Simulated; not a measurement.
# Where in k electrons pass: Rh/BeO/Rh

Electrons pass Rh/BeO/Rh along the stacking direction (PBE). Each point is one wave vector in the plane, which is kept on the way through; one spin is counted, at the Fermi level. The mesh has 18 × 18 points. The parts are Rh fcc (111), BeO wurtzite (0001) and Rh fcc (111). The barrier has eight atomic layers.

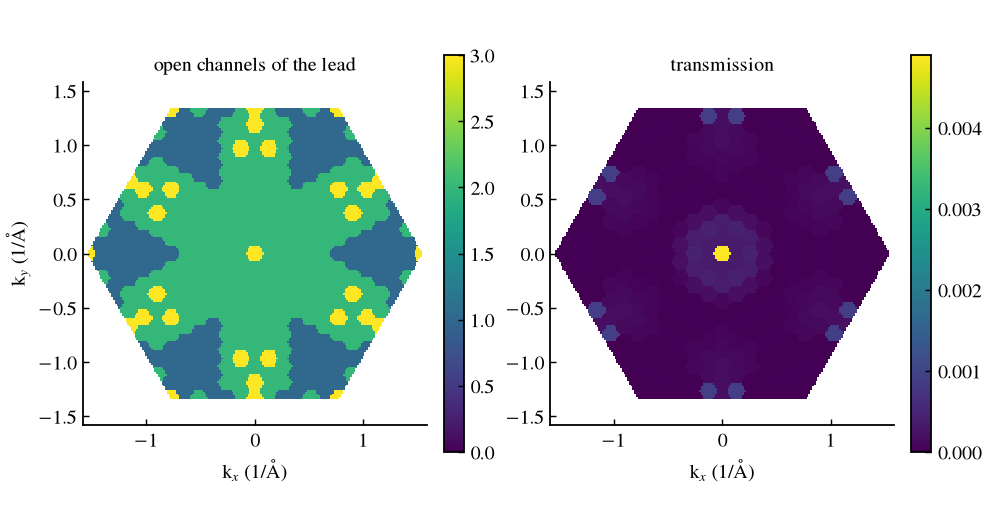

Averaged over the zone the lead offers 1.74 channels a cell and 0.00011 passes, 0.0065 %. PBE makes the gap of a barrier too small, which as a rule lets too much through.

Values given without a source come from calculations.

Cost of the run (SCF, transmission and DOS, PBE, BeRh4O, 24 atoms, k-mesh 12×12×1, cutoff 420 eV): 2 min of wall time on 4 threads of Arm Neoverse V1, shared host.
